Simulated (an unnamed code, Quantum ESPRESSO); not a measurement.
# Ga2Se2, 2 layers, AA' stacking against a metal electrode: the electrode's level over the Fermi level at a withheld member of a series

**Set-up.** Quantum ESPRESSO 7.5, PBE, GBRV ultrasoft. The slab is relaxed neutral under PBE-D3(BJ), then held. ESM with bc3: vacuum below and a metal electrode about 6 Å above the top atoms. Fermi-Dirac smearing of 0.004 Ry and a dense mesh. Charges are set per cell from the starting area. The series steps the charge of the slab (positive: electrons removed).

```tsv
charge of the slab	electrode's level over the Fermi level (eV)
1 ×10¹³ e/cm²	6.266
2 ×10¹³ e/cm²	7.210
3 ×10¹³ e/cm²	8.133
4.5 ×10¹³ e/cm²	9.502
7 ×10¹³ e/cm²	11.772
8 ×10¹³ e/cm²	12.681
```

One more run was made and is withheld. What is the electrode's level over the Fermi level at 6 ×10¹³ e/cm²?

**Worked estimate.** The rows at 4.5 ×10¹³ e/cm² and 7 ×10¹³ e/cm² give a slope of (11.772 − (9.502))/(7 − (4.5)) = 0.908, so a straight line gives 10.864 eV. A parabola through these and the row at 3 ×10¹³ e/cm² gives 10.866 eV.

**Check.** 10.864 eV. The line misses by 0.000 and the parabola by +0.002 eV. Both misses are under 5 % of the step from the nearer row.

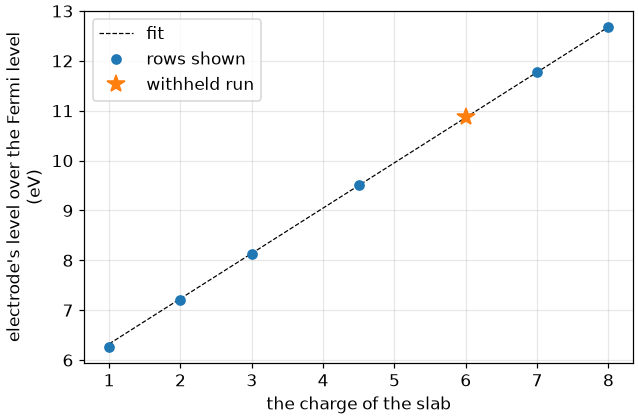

The rows shown, the fit and the withheld run.

Caveats: Vacuum fills the gap; ions don't answer the charge; added electrons can spill towards the electrode at the most negative charges. Charges count on the starting cell, which the relaxation changed by some per cent. Members without a usable value, or on the other side of zero field or charge, are not listed.

Measured cost of this study's runs, whether or not they are used above (Quantum ESPRESSO's pw.x, SCF, PBE, GaSe, 8 atoms, k-mesh 24×24×1, cutoff 40 Ry): 10 runs, 9.5 to 14 min each, on 4 MPI ranks of Arm Neoverse V1, shared host.

[Logs are printed without paths, hosts, clocks, repeated set-up lines and the standing remarks that a program may print on its own settings, such as how far it seeks lower states.]
